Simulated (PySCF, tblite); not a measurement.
# C3H10Si: changes of charge

Aim: compute the changes of charge of C3H10Si (`C[SiH](C)C`).

Programs: tblite 0.8.0 and PySCF 2.14.0, with routines of our own; each step states its level. All values are computed. Atoms count from 0.

### 1 The system as given

14 atoms, charge 0, multiplicity 1; geometry from: start built from the parent or by distance geometry.

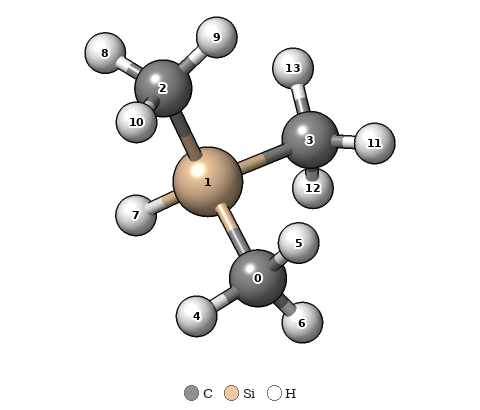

The starting geometry (carbon grey, silicon light orange, hydrogen white).

### 2 Relaxing the molecule with GFN2-xTB

The job: settings as JSON, then the geometry in Å.

```
{"job": {"kind": "relax", "xc": "GFN2-xTB", "basis": "xTB"}, "charge": 0, "multiplicity": 1}
C      0.114800     1.652200    -0.472800
Si    -0.125100     0.086800     0.500500
C     -1.540100    -0.885700    -0.201600
C      1.506300    -0.818000     0.263300
H     -0.721700     2.328300    -0.162700
H      0.008500     1.345300    -1.534700
H      1.098400     2.077100    -0.280200
H     -0.280400     0.350200     1.954000
H     -1.978900    -1.476400     0.631400
H     -1.216900    -1.564800    -0.984200
H     -2.303600    -0.153800    -0.607900
H      1.916400    -0.666600    -0.720100
H      2.195000    -0.384500     1.054900
H      1.325900    -1.891100     0.515600
```

Launch:

```bash
$ OMP_NUM_THREADS=1 python redox_run.py task.json out
```

The driver reads the jobs from task.json and runs them one after another.

What it wrote:

```text
step      E/eV     max force
  0    -359.61036    1.887
  1    -359.77854    0.719
  2    -359.84265    0.565
  3    -359.89039    0.643
  4    -359.93819    0.509
  5    -359.96073    0.360
  6    -359.98145    0.426
  7    -359.99379    0.271
  8    -359.99809    0.146
  9    -359.99978    0.151
 10    -360.00139    0.133
 11    -360.00296    0.124
 12    -360.00418    0.082
 13    -360.00498    0.069
 14    -360.00578    0.068
 15    -360.00706    0.102
 16    -360.00906    0.154
 17    -360.01149    0.157
 18    -360.01346    0.109
 19    -360.01460    0.077
 20    -360.01536    0.091
 21    -360.01612    0.098
 22    -360.01676    0.062
 23    -360.01719    0.054
 24    -360.01760    0.056
 25    -360.01820    0.099
 26    -360.01911    0.122
 27    -360.02012    0.092
 28    -360.02089    0.053
 29    -360.02134    0.051
 30    -360.02170    0.073
 31    -360.02207    0.064
 32    -360.02238    0.038
 33    -360.02264    0.042
 34    -360.02295    0.069
 35    -360.02347    0.106
 36    -360.02421    0.114
 37    -360.02493    0.073
 38    -360.02540    0.069
 39    -360.02576    0.076
 40    -360.02637    0.098
 41    -360.02756    0.158
 42    -360.02936    0.181
 43    -360.03110    0.125
 44    -360.03223    0.066
 45    -360.03272    0.045
 46    -360.03289    0.088
 47    -360.03333    0.060
 48    -360.03367    0.054
 49    -360.03412    0.035
 50    -360.03437    0.044
 51    -360.03513    0.059
 52    -360.03603    0.064
 53    -360.03676    0.070
 54    -360.03696    0.113
 55    -360.03740    0.093
 56    -360.03820    0.067
 57    -360.03918    0.045
 58    -360.04061    0.050
 59    -360.04118    0.048
 60    -360.04218    0.066
 61    -360.04272    0.080
 62    -360.04321    0.059
 63    -360.04349    0.033
 64    -360.04359    0.027
 65    -360.04389    0.026
 66    -360.04408    0.025
 67    -360.04414    0.015
 68    -360.04416    0.016
 69    -360.04418    0.010
 70    -360.04420    0.009
```

The steps of the relaxation: (not every step is listed)

```csv
step,energy from step 0 (eV),largest force (eV/Å)
0,0.0000,1.8866
1,-0.1682,0.7192
2,-0.2323,0.5650
3,-0.2800,0.6434
4,-0.3278,0.5088
5,-0.3504,0.3604
6,-0.3711,0.4264
7,-0.3834,0.2705
8,-0.3877,0.1461
13,-0.3946,0.0686
18,-0.4031,0.1088
23,-0.4068,0.0539
28,-0.4105,0.0529
33,-0.4123,0.0416
38,-0.4150,0.0685
43,-0.4207,0.1247
48,-0.4233,0.0540
53,-0.4264,0.0700
58,-0.4303,0.0505
63,-0.4331,0.0335
65,-0.4335,0.0265
66,-0.4337,0.0249
67,-0.4338,0.0149
68,-0.4338,0.0162
69,-0.4338,0.0102
70,-0.4338,0.0086
```

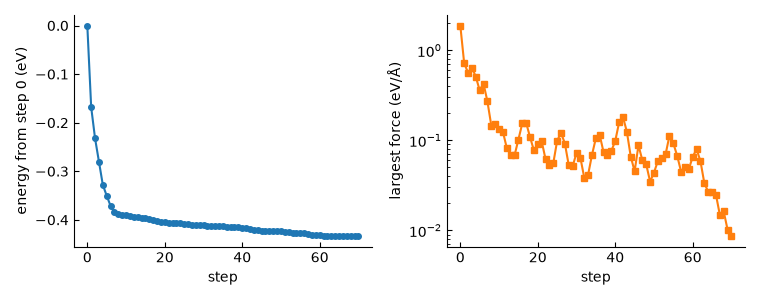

Energy and largest force along the relaxation.

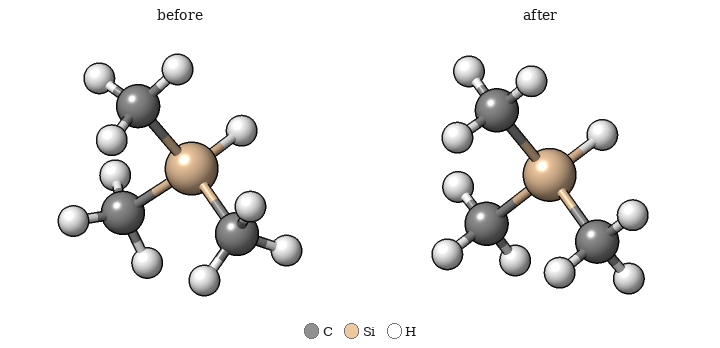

Before and after, at one scale.

Distances of close pairs at the start and the end, largest changes first:

```csv
bond,before (Å),after (Å),change (Å)
C3–H12,1.135,1.086,-0.049
Si1–C2,1.855,1.903,+0.048
C2–H10,1.133,1.086,-0.047
C0–Si1,1.859,1.903,+0.045
C0–H4,1.119,1.086,-0.033
C3–H13,1.117,1.086,-0.031
C2–H8,1.111,1.086,-0.025
C0–H5,1.110,1.087,-0.024
```

The end geometry stands in the next job.

### 3 Infrared spectrum with GFN2-xTB

The job: settings as JSON, then the geometry in Å.

```
{"job": {"kind": "ir", "xc": "GFN2-xTB", "basis": "xTB"}, "charge": 0, "multiplicity": 1}
C      0.109755     1.726912    -0.489086
Si    -0.092470     0.112054     0.498116
C     -1.554146    -0.884107    -0.204951
C      1.502959    -0.917248     0.363184
H     -0.784286     2.340111    -0.426668
H      0.299459     1.531675    -1.541108
H      0.938138     2.319184    -0.112073
H     -0.351785     0.436692     1.913529
H     -1.712179    -1.802840     0.352235
H     -1.385517    -1.156560    -1.243250
H     -2.477283    -0.314047    -0.162174
H      1.719645    -1.185099    -0.667480
H      2.358359    -0.367817     0.744594
H      1.427996    -1.839855     0.930799
```

What it wrote:

```text
mode    cm-1     km/mol
  1     103.7      0.00
  2     119.6      0.04
  3     120.9      0.04
  4     177.2      1.79
  5     177.4      1.77
  6     216.9      7.47
  7     619.0     71.95
  8     621.0     71.81
  9     654.6     10.42
 10     746.0      9.16
 11     746.3      9.18
 12     780.0      0.00
 13     803.6      4.47
 14     804.1      4.77
 15     856.2    175.89
 16     866.0    277.87
 17     866.2    277.94
 18    1375.2     13.99
 19    1375.3     13.99
 20    1378.8      2.33
 21    1485.6      0.00
 22    1491.4      0.05
 23    1491.5      0.04
 24    1492.1      0.02
 25    1492.3      0.02
 26    1498.9      0.33
 27    2157.6    369.37
 28    3030.8      6.15
 29    3031.4      6.42
 30    3036.8     85.85
 31    3039.0      1.33
 32    3040.9     21.73
 33    3041.9     18.78
 34    3043.2     18.83
 35    3046.9     58.27
 36    3047.6     56.08
ZPE 310.286  H(298)-E 333.205  G(298)-E 232.015 kJ/mol  S 339.39 J/(mol K)
```

The strongest bands and the atoms that carry them (share of the mass-weighted mode):

```csv
cm⁻¹,km/mol,atoms
619,72.0,H7 81 %
621,71.8,H7 81 %
856,175.9,"H9 16 %, H5 15 %, H11 15 %"
866,277.9,"Si1 22 %, H13 16 %, H8 14 %"
866,277.9,"Si1 22 %, H4 15 %, H6 13 %, H10 12 %"
2158,369.4,H7 97 %
3037,85.8,"H9 37 %, H5 30 %, H11 26 %"
3047,58.3,"H6 32 %, H13 21 %, H8 20 %, H4 10 %"
```

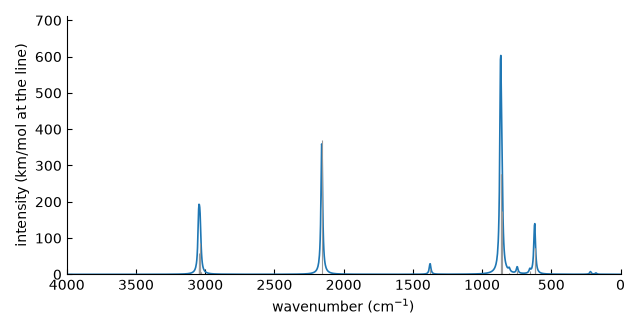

The infrared spectrum from these modes, unscaled. Lines are broadened to a width of 14 cm⁻¹ (Lorentzian).

### 4 Geometry optimisation at PBE0-D3(BJ)/def2-SVP

The job, as its differences from that of step 3:

```diff
@@ -1,2 +1,2 @@
-{"job": {"kind": "ir", "xc": "GFN2-xTB", "basis": "xTB"}, "charge": 0, "multiplicity": 1}
+{"job": {"xc": "PBE0", "basis": "def2-SVP", "d3": "d3bj", "grid": 1, "kind": "geom"}, "charge": 0, "multiplicity": 1}
 C      0.109755     1.726912    -0.489086
```

What it wrote:

```text
step   0  E = -409.41245104  max force = 0.019403
step   1  E = -409.41454474  max force = 0.003587
step   2  E = -409.41460526  max force = 0.001021
step   3  E = -409.41461475  max force = 0.000102
optimisation converged
```

Wall time 12 s (1 thread of Arm Neoverse V2, shared host).

Step by step:

```csv
step,energy from step 0 (eV),largest force component (eV/Å)
0,0.0000,0.9977
1,-0.0570,0.1845
2,-0.0586,0.0525
3,-0.0589,0.0052
```

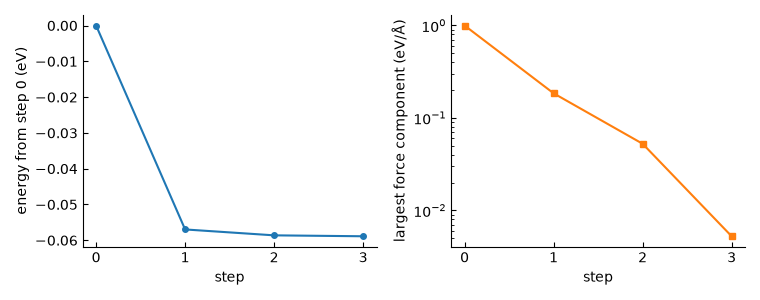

Energy and force, step by step.

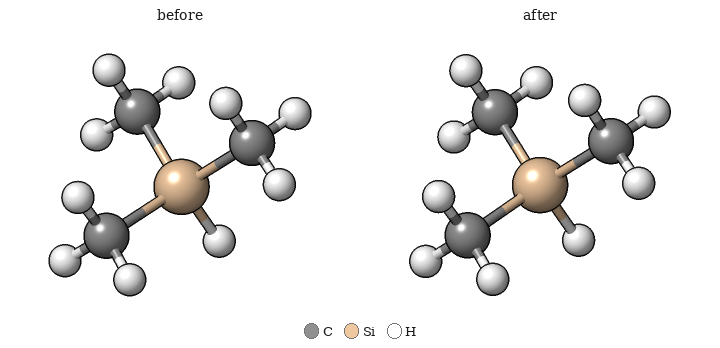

The geometry before (left) and after (right).

Close pairs (by a distance rule), those that changed most:

```csv
bond,before (Å),after (Å),change (Å)
Si1–H7,1.475,1.501,+0.026
C0–Si1,1.903,1.882,-0.021
Si1–C2,1.903,1.883,-0.021
Si1–C3,1.903,1.883,-0.021
C3–H12,1.086,1.101,+0.015
C2–H10,1.086,1.101,+0.015
C3–H13,1.086,1.101,+0.015
C0–H4,1.086,1.101,+0.015
```

The next job starts from the end point, and lists it.

```csv
at the end point,value
point group (found at 0.08 Å tolerance),C3v
"rotational constants (GHz, main isotopes)","5.280, 5.274, 3.122"
dipole moment (D),0.60
```

### 5 Harmonic vibrations (C₃H₁₀Si): PBE0-D3(BJ)/def2-SVP

The job: settings as JSON, then the geometry in Å.

```
{"job": {"xc": "PBE0", "basis": "def2-SVP", "d3": "d3bj", "grid": 2, "kind": "hessian"}, "charge": 0, "multiplicity": 1}
C      0.144649     1.712974    -0.486221
Si    -0.088604     0.108712     0.470101
C     -1.558802    -0.847783    -0.213741
C      1.472590    -0.938532     0.370410
H     -0.756255     2.343657    -0.428501
H      0.345882     1.508426    -1.550077
H      0.990036     2.295891    -0.088539
H     -0.356439     0.440475     1.909488
H     -1.719547    -1.781773     0.347201
H     -1.395504    -1.112717    -1.270741
H     -2.484590    -0.254589    -0.153165
H      1.694058    -1.211424    -0.673918
H      2.342238    -0.392244     0.767999
H      1.366974    -1.870151     0.947975
```

What it wrote:

```text
coarse grid: 11088 points
cycle   1  E = -409.3056827841  dE = -1.058e-01  |g| = 4.556e-01  |ddm| = 3.326e+00
cycle   2  E = -409.2949859170  dE =  1.070e-02  |g| = 4.955e-01  |ddm| = 9.182e-01
cycle   3  E = -409.3616890671  dE = -6.670e-02  |g| = 1.562e-02  |ddm| = 4.736e-01
cycle   4  E = -409.3617650095  dE = -7.594e-05  |g| = 6.765e-03  |ddm| = 3.335e-02
cycle   5  E = -409.3617801707  dE = -1.516e-05  |g| = 6.988e-04  |ddm| = 9.924e-03
cycle   6  E = -409.3617803367  dE = -1.660e-07  |g| = 1.784e-04  |ddm| = 1.294e-03
final grid: 99272 points
cycle   7  E = -409.4146118357  dE = -1.636e-05  |g| = 7.048e-03  |ddm| = 1.969e-02
cycle   8  E = -409.4146083624  dE =  3.473e-06  |g| = 7.927e-03  |ddm| = 1.328e-02
cycle   9  E = -409.4146250042  dE = -1.664e-05  |g| = 1.222e-04  |ddm| = 7.197e-03
cycle  10  E = -409.4146250087  dE = -4.514e-09  |g| = 4.740e-05  |ddm| = 2.545e-04
cycle  11  E = -409.4146250095  dE = -7.149e-10  |g| = 5.529e-06  |ddm| = 6.619e-05
cycle  12  E = -409.4146250095  dE = -1.251e-11  |g| = 1.499e-06  |ddm| = 1.029e-05
converged SCF energy = -409.4146250095

mode    cm-1
  1     152.5
  2     168.7
  3     169.0
  4     202.4
  5     202.6
  6     237.5
  7     609.2
  8     609.5
  9     624.6
 10     670.2
 11     713.3
 12     713.6
 13     844.7
 14     845.0
 15     866.0
 16     910.1
 17     910.2
 18    1259.2
 19    1259.3
 20    1268.2
 21    1422.1
 22    1426.3
 23    1426.4
 24    1436.1
 25    1436.1
 26    1443.7
 27    2193.3
 28    3053.5
 29    3053.6
 30    3054.0
 31    3155.8
 32    3155.9
 33    3156.9
 34    3161.1
 35    3161.3
 36    3161.5
ZPE 311.827  H(298)-E 333.958  G(298)-E 235.302 kJ/mol  S 330.89 J/(mol K)
```

It took 2.6 min on 1 thread of Arm Neoverse V2, shared host; peak memory 1.6 GiB.

Zero-point energy 311.83 kJ/mol (xTB gave 310.29).

### 6 Single point (C3H10Si): wB97X-D3(BJ)/ma-def2-TZVP

Geometry: PBE0-D3(BJ)/def2-SVP.

The job, as its differences from that of step 5:

```diff
@@ -1,2 +1,2 @@
-{"job": {"xc": "PBE0", "basis": "def2-SVP", "d3": "d3bj", "grid": 2, "kind": "hessian"}, "charge": 0, "multiplicity": 1}
+{"job": {"kind": "sp", "xc": "wB97X", "basis": "ma-def2-TZVP", "d3": "d3bj", "grid": 2}, "charge": 0, "multiplicity": 1}
 C      0.144649     1.712974    -0.486221
```

What it wrote:

```text
coarse grid: 11088 points
cycle   1  E = -410.0123325231  dE =  6.952e-03  |g| = 2.937e-01  |ddm| = 2.370e+00
cycle   2  E = -410.0286422163  dE = -1.631e-02  |g| = 1.707e-01  |ddm| = 3.093e-01
cycle   3  E = -410.0351853968  dE = -6.543e-03  |g| = 2.609e-02  |ddm| = 1.111e-01
cycle   4  E = -410.0354210540  dE = -2.357e-04  |g| = 4.008e-03  |ddm| = 3.488e-02
cycle   5  E = -410.0354255161  dE = -4.462e-06  |g| = 1.107e-03  |ddm| = 5.545e-03
final grid: 99272 points
cycle   6  E = -410.0245842907  dE = -3.512e-05  |g| = 3.000e-03  |ddm| = 2.977e-02
cycle   7  E = -410.0245855630  dE = -1.272e-06  |g| = 1.887e-03  |ddm| = 3.940e-03
cycle   8  E = -410.0245863597  dE = -7.967e-07  |g| = 1.928e-04  |ddm| = 1.140e-03
cycle   9  E = -410.0245863746  dE = -1.484e-08  |g| = 5.574e-05  |ddm| = 3.451e-04
cycle  10  E = -410.0245863755  dE = -9.077e-10  |g| = 1.056e-05  |ddm| = 8.342e-05
converged SCF energy = -410.0245863755
```

Wall time 7.3 s (1 thread of Arm Neoverse V2, shared host); peak memory 0.7 GiB.

### 7 Single point (C₃H₁₀Si+ (doublet)): wB97X-D3(BJ)/ma-def2-TZVP

Geometry: PBE0-D3(BJ)/def2-SVP, that of another charge or spin state.

The job, as its differences from that of step 6:

```diff
@@ -1,2 +1,2 @@
-{"job": {"kind": "sp", "xc": "wB97X", "basis": "ma-def2-TZVP", "d3": "d3bj", "grid": 2}, "charge": 0, "multiplicity": 1}
+{"job": {"kind": "sp", "xc": "wB97X", "basis": "ma-def2-TZVP", "d3": "d3bj", "grid": 2}, "charge": 1, "multiplicity": 2}
 C      0.144649     1.712974    -0.486221
```

What it wrote:

```text
final grid: 99272 points
cycle   1  E = -409.6132818112  dE = -1.562e-08  |g| = 4.708e-05  |ddm| = 1.211e-04
cycle   2  E = -409.6132818292  dE = -1.798e-08  |g| = 5.274e-05  |ddm| = 1.292e-04
cycle   3  E = -409.6132817924  dE =  3.674e-08  |g| = 5.211e-05  |ddm| = 2.748e-04
cycle   4  E = -409.6132816981  dE =  9.436e-08  |g| = 1.068e-05  |ddm| = 1.360e-03
cycle   5  E = -409.6132816969  dE =  1.156e-09  |g| = 6.501e-06  |ddm| = 1.323e-04
converged SCF energy = -409.6132816969
```

It took 64 s on 1 thread of Arm Neoverse V2, shared host; peak memory 0.81 GiB.

### 8 Relaxing the molecule with GFN2-xTB

This step treats C₃H₁₀Si+ (doublet).

The job: settings as JSON, then the geometry in Å.

```
{"job": {"kind": "relax", "xc": "GFN2-xTB", "basis": "xTB"}, "charge": 1, "multiplicity": 2}
C      0.160900     1.706900    -0.491500
Si    -0.099300     0.117400     0.447100
C     -1.541400    -0.855400    -0.210600
C      1.470100    -0.923900     0.349800
H     -0.759500     2.339800    -0.417200
H      0.334900     1.506700    -1.558900
H      0.990500     2.301700    -0.099500
H     -0.345000     0.449500     1.914500
H     -1.710500    -1.788600     0.346000
H     -1.404900    -1.115400    -1.265400
H     -2.491500    -0.258600    -0.160000
H      1.685600    -1.218100    -0.674000
H      2.331100    -0.389900     0.784600
H      1.374400    -1.872100     0.939100
```

What it wrote:

```text
step      E/eV     max force
  0    -346.30017    1.893
  1    -346.46629    1.336
  2    -346.51375    0.352
  3    -346.52140    0.372
  4    -346.53158    0.325
  5    -346.53478    0.232
  6    -346.53870    0.109
  7    -346.54025    0.086
  8    -346.54166    0.104
  9    -346.54307    0.096
 10    -346.54490    0.133
 11    -346.54738    0.161
 12    -346.55199    0.223
 13    -346.55956    0.384
 14    -346.56706    0.379
 15    -346.57935    0.236
 16    -346.58317    0.197
 17    -346.58891    0.214
 18    -346.59294    0.192
 19    -346.59629    0.123
 20    -346.59813    0.122
 21    -346.60010    0.155
 22    -346.60378    0.235
 23    -346.60951    0.264
 24    -346.61539    0.217
 25    -346.61990    0.142
 26    -346.62355    0.166
 27    -346.62783    0.229
 28    -346.63373    0.242
 29    -346.64000    0.231
 30    -346.64573    0.216
 31    -346.65110    0.222
 32    -346.65677    0.226
 33    -346.66141    0.198
 34    -346.66384    0.151
 35    -346.66502    0.097
 36    -346.66577    0.068
 37    -346.66647    0.068
 38    -346.66700    0.069
 39    -346.66739    0.058
 40    -346.66775    0.053
 41    -346.66815    0.059
 42    -346.66854    0.067
 43    -346.66885    0.063
 44    -346.66905    0.041
 45    -346.66914    0.020
 46    -346.66917    0.009
```

Relaxation path: (not every step is listed)

```csv
step,energy from step 0 (eV),largest force (eV/Å)
0,0.0000,1.8934
1,-0.1661,1.3358
2,-0.2136,0.3517
3,-0.2212,0.3720
4,-0.2314,0.3247
5,-0.2346,0.2322
6,-0.2385,0.1094
7,-0.2401,0.0865
8,-0.2415,0.1037
11,-0.2472,0.1606
14,-0.2669,0.3791
17,-0.2887,0.2140
20,-0.2980,0.1217
23,-0.3093,0.2635
26,-0.3234,0.1659
29,-0.3398,0.2313
32,-0.3566,0.2260
35,-0.3649,0.0969
38,-0.3668,0.0692
41,-0.3680,0.0585
42,-0.3684,0.0674
43,-0.3687,0.0634
44,-0.3689,0.0415
45,-0.3690,0.0197
46,-0.3690,0.0094
```

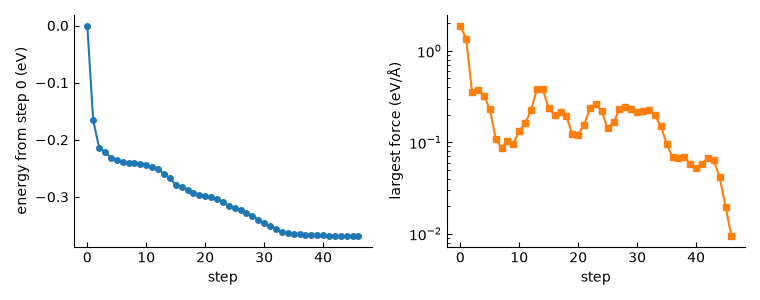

Energy and largest force along the relaxation.

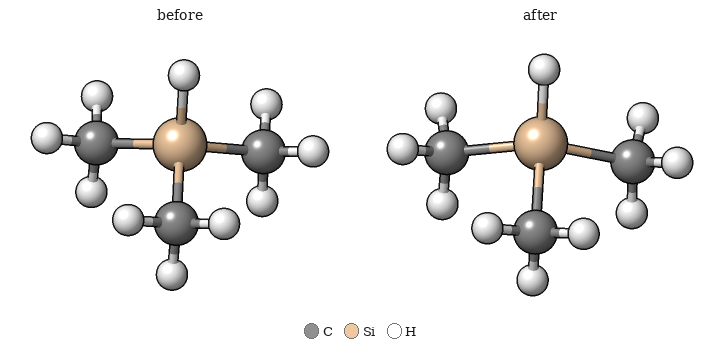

The geometry before (left) and after (right).

Close pairs (by a distance rule), those that changed most:

```csv
bond,before (Å),after (Å),change (Å)
Si1–C3,1.886,1.966,+0.080
Si1–C2,1.860,1.928,+0.068
C0–Si1,1.864,1.924,+0.060
Si1–H7,1.524,1.468,-0.056
C3–H13,1.120,1.084,-0.037
C2–H10,1.123,1.087,-0.036
C0–H4,1.119,1.088,-0.032
C3–H12,1.103,1.084,-0.018
```

The next job starts from the end point, and lists it.

### 9 Infrared spectrum with GFN2-xTB

The job: settings as JSON, then the geometry in Å.

```
{"job": {"kind": "ir", "xc": "GFN2-xTB", "basis": "xTB"}, "charge": 1, "multiplicity": 2}
C      0.340134     1.803415    -0.432363
Si    -0.247825     0.229138     0.504866
C     -1.539492    -1.060153    -0.117161
C      1.347212    -0.879342     0.203331
H     -0.476631     2.521839    -0.421042
H      0.591914     1.563198    -1.462687
H      1.205288     2.268781     0.033627
H     -0.720174     0.675938     1.821119
H     -1.571653    -1.952714     0.502518
H     -1.316183    -1.355499    -1.139221
H     -2.517366    -0.585658    -0.084271
H      1.489385    -1.096058    -0.850238
H      2.199092    -0.331132     0.589189
H      1.211628    -1.801775     0.756272
```

What it wrote:

```text
mode    cm-1     km/mol
  1      66.4      0.08
  2      99.4      0.61
  3     129.1      4.95
  4     132.2      1.91
  5     140.6      2.22
  6     185.1      1.15
  7     395.9     20.91
  8     519.7      3.25
  9     562.3      1.92
 10     605.0      7.78
 11     697.4      5.40
 12     731.6      7.20
 13     780.7      7.15
 14     786.2     10.14
 15     803.1     36.78
 16     805.0     11.55
 17     821.2    126.26
 18    1226.5     48.23
 19    1239.1     51.06
 20    1315.2      5.64
 21    1375.7     31.19
 22    1376.5     21.20
 23    1389.7      2.58
 24    1393.6     25.96
 25    1409.3      7.86
 26    1413.5     27.59
 27    2204.7     49.10
 28    3013.4     34.59
 29    3016.9     28.55
 30    3028.7      2.43
 31    3032.2      0.75
 32    3035.2      5.87
 33    3037.6      4.88
 34    3040.9     15.00
 35    3061.9      1.79
 36    3070.0      0.42
ZPE 298.716  H(298)-E 323.579  G(298)-E 214.225 kJ/mol  S 366.77 J/(mol K)
```

The strongest bands and the atoms that carry them (share of the mass-weighted mode):

```csv
cm⁻¹,km/mol,atoms
803,36.8,"H9 20 %, H10 20 %, H11 13 %"
821,126.3,"H8 23 %, H6 23 %"
1226,48.2,"H11 26 %, H12 25 %, H13 24 %, C3 10 %"
1239,51.1,"H6 18 %, H8 16 %, H4 13 %, H5 13 %"
1376,31.2,"H10 34 %, H9 28 %"
2205,49.1,H7 97 %
3013,34.6,"H4 47 %, H5 26 %, H10 13 %"
3017,28.6,"H10 35 %, H9 23 %, H8 13 %"
```

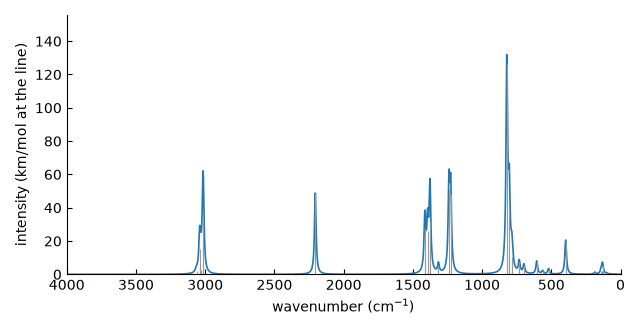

The infrared spectrum from these modes, unscaled. Lines are broadened to a width of 14 cm⁻¹ (Lorentzian).

(Part 1 of 2 ends here.)
